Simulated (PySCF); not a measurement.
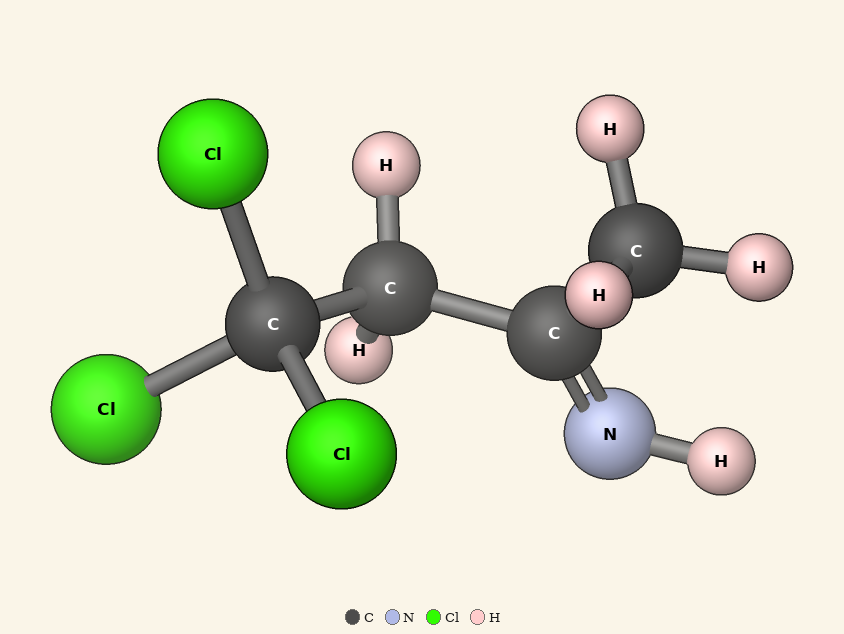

Geometry: an image of a reaction path computed with GFN2-xTB, not a minimum. Method: PBE0/pcSseg-1, gas phase (PySCF 2.14.0).

Question: What is the dipole moment?

Answer: 2.65 D.

Question: Give the HOMO energy (Kohn–Sham orbital) at this level.

Answer: −7.72 eV.

Question: What is the HOMO–LUMO gap?

Answer: 6.78 eV.

The PBE0/pcSseg-1 NMR shielding run behind this (14 atoms in its input) took 72 s of wall time on one thread (processor not recorded).
